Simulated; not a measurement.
System: the uranium ion U³³⁺, configuration [Kr] 4d10 4f13. Method: scalar-relativistic Kohn-Sham, PBE, spin-unpolarised, spherical densities, point nucleus; computed with the in-house radial solver.

```
Z 92
configuration [Kr] 4d10 4f13
relativity scalar-relativistic
functional pbe,pbe
spin unpolarised
nucleus point
c 137.035999084
```

Wanted: the electron density ρ(r) on a logarithmic scale.

The density falls from 2.6×10⁶ electrons/bohr³ at the inner end (r = 0.00055 bohr) to 0.001 at r = 1.10 bohr, a common measure of the size of an atom or ion. The steps in the slope mark the shells; the radial density has its minima at 0.017, 0.076 and 0.22 bohr.

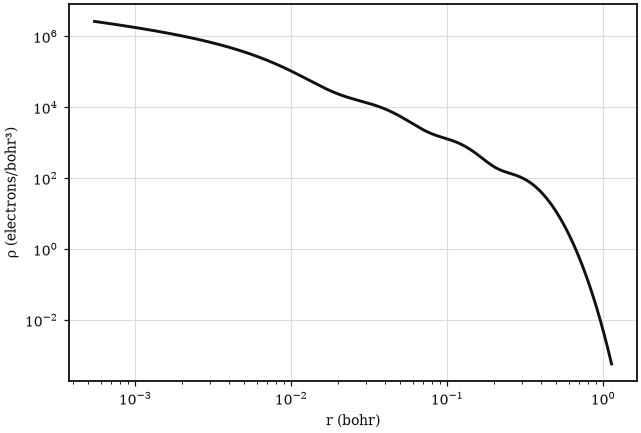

Timing: the run behind this took 0.13 s of wall time on one thread (processor not recorded).
